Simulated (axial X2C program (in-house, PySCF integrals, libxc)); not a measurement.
## Relativistic diatomic calculation for SgCa

- system: SgCa, single determinant with Ω = 2 (not the lowest found). The distance is the PBE0 minimum at charge 0.
- method: expectation values, HF and Kohn-Sham, two-component X2C with atomic mean-field Coulomb and Gaunt terms, Sg dyall-cv3z, Ca dyall-cv3z (cores contracted) (axial X2C program (in-house, PySCF integrals, libxc))

**Output**
```
two-component X2C + atomic mean field  PBE0
basis functions 327  fitting functions 1283  grid points 5802
iter        total energy     max residual
   1     -41346.989608162     1.40e-05
   2     -41346.989608162     2.45e-05
   3     -41346.989608181     4.02e-06
   4     -41346.989608184     2.62e-06
   5     -41346.989608186     2.53e-06
   6     -41346.989608187     3.83e-07
converged
one-electron -56522.14762359  Coulomb 15513.89636363  exact exchange -166.49936643  xc functional -512.84063747  nuclear repulsion 391.70938797  atomic mean-field constant -51.10773229
```

**Expectation values by level of theory**

```
                                             quantity    PBE0      HF     PBE   PBE50    BP86
effective field for an electron dipole moment (GV/cm)     217    1140     132     366     129
           field gradient at the first nucleus (a.u.)    2.07    1.70    1.75    2.04    1.81
          field gradient at the second nucleus (a.u.)  −0.478  −0.525  −0.432  −0.510  −0.416
                           A∥/gI, first nucleus (MHz)    −302    2690    −508    −128    −455
                          A∥/gI, second nucleus (MHz)    −223    −173    −231    −214    −248
```

Each column comes from one determinant with 2 or more unpaired spinors, which can mix states, in a basis with contracted cores. The levels disagree widely: the effective field runs from 129 to 1140 GV/cm and A∥/gI at the first nucleus runs from −508 to 2690 MHz. They may not all have settled in the same state, and these values aren't reliable properties of the molecule.

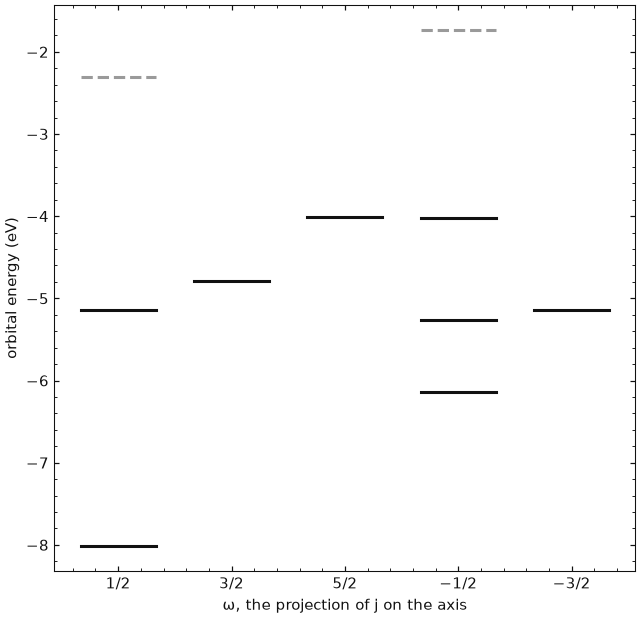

**Figure 1.** Orbital energies (PBE0) near the frontier at 2.86 Å, filled (solid) and empty (dashed). The highest filled spinor (5/2; 97 % Sg d) lies at −4.01 eV, the lowest empty one (1/2; 47 % Ca s, 31 % Sg p) at −2.30 eV.

**Input**
```
{"zs": [106, 20], "q": 0, "bas": ["dyall-cv3z", "dyall-cv3z"], "r0": 3.14, "levels": ["PBE0", "HF", "PBE", "PBE50", "BP86"], "nst": 2}
```

The line is the task of a batch: nuclear charges, charge, bases, the levels to run, a first guess of the distance and further settings. This report covers the levels named above. The log is that of the reference distance, started from orbitals converged before.

The run was one of a batch that the task file lists, launched with:
```bash
python <driver script> task.json out
```

**Key numbers**

- outcome: converged; the levels of theory disagree widely
- hardware: 1 thread of Arm Neoverse N1, 16 GiB of memory available, shared host
- wall time: 20 s
- peak memory: 0.79 GiB
